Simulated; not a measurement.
# Where in k electrons pass: Ta(100) / 1 x (1 Mo(100), 1 Ta(100)) / Ta(100)

Electrons pass Ta(100) / 1 x (1 Mo(100), 1 Ta(100)) / Ta(100) along the stacking direction (PBE). Each point is one wave vector in the plane, which is kept on the way through; one spin is counted, at 0.01 eV from the Fermi level. The mesh has 22 × 22 points. All parts share one lattice in the plane, so those that would have another are stretched or squeezed there. The atoms stand where they were built, without relaxation. Spin–orbit coupling is left out.

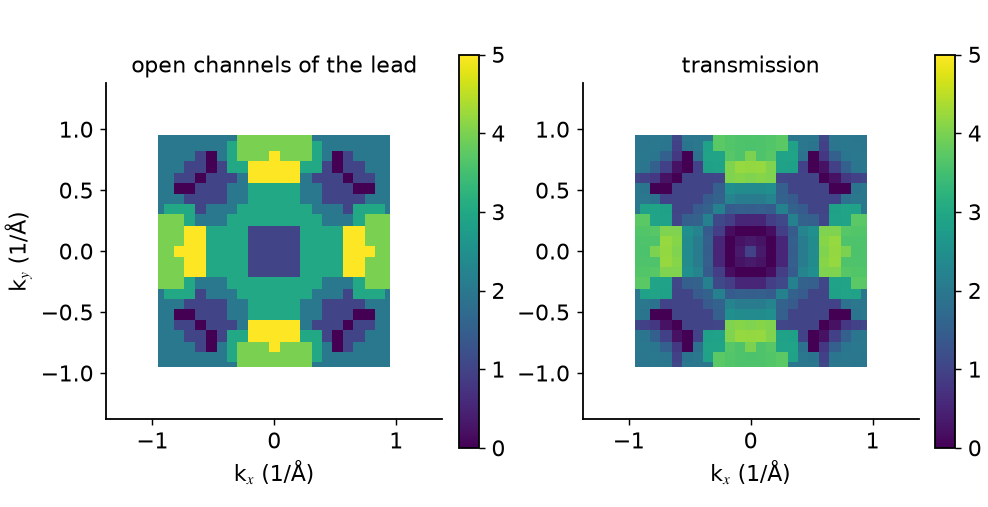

Averaged over the zone the lead offers 2.53 channels a cell and 2.0 pass, 78 %. Over 4 % of the zone the lead has no channel at this energy, so nothing can pass there.

Unless a measurement is named, the values are calculated.

Run time: 1.7 min on 4 threads of Intel Xeon 6975P-C (Granite Rapids), shared host (SCF and transmission, PBE, Ta11Mo, 12 atoms, k-mesh 11×11×2, cutoff 420 eV).
